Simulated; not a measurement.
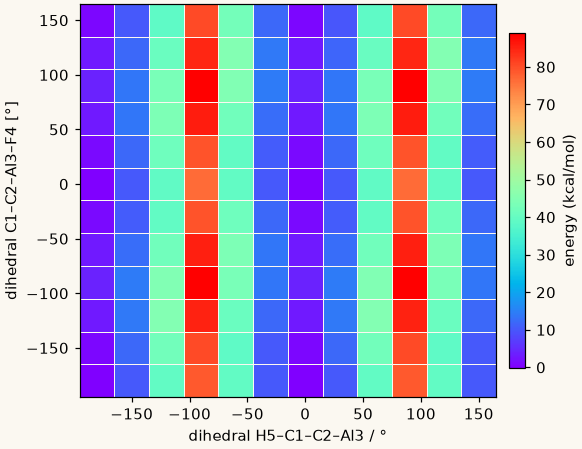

Energy landscape of C2H4AlF, SMILES C=[CH][AlH][F]. The first coordinate is: dihedral H5–C1–C2–Al3; the second: dihedral C1–C2–Al3–F4. Nothing is relaxed (all other coordinates rigid). The grid has 12 × 12 points; 138 points were computed and 6 follow by symmetry. Energies are in kcal/mol, from the relaxed molecule at the same level. Energies and slopes of some neighbouring points disagree (a jump in structure or state, or too coarse a mesh). The dihedral twists a double bond; near 90° a spin-restricted reference is unreliable. These are results of an electronic-structure code, RKS r2SCAN0-D4/def2-TZVP, not measurements.

The picture shows one coloured cell a grid point. 

What does the map say about the system?

Answer. The lowest grid point is at dihedral H5–C1–C2–Al3 = 0°, dihedral C1–C2–Al3–F4 = −180°, −0.06 kcal/mol from the relaxed molecule at the same level. Some other grid points that lie below all their computed neighbours, which need not make them true minima: dihedral H5–C1–C2–Al3 = −180°, dihedral C1–C2–Al3–F4 = −180° (0.03 kcal/mol higher); dihedral H5–C1–C2–Al3 = 0°, dihedral C1–C2–Al3–F4 = 0° (0.06 kcal/mol higher); dihedral H5–C1–C2–Al3 = −180°, dihedral C1–C2–Al3–F4 = 0° (0.09 kcal/mol higher). The highest grid point, dihedral H5–C1–C2–Al3 = 90°, dihedral C1–C2–Al3–F4 = −90°, lies 89 kcal/mol above the lowest.

Each point was launched as `dft run input.yaml --threads 1 --pin off --max-ram 2560MiB --backend cpu --events-out ev --progress --plain --runs-dir out`. Time for the 138 points that were run: 25 min on 1 thread of Arm Neoverse V2, on a shared host.
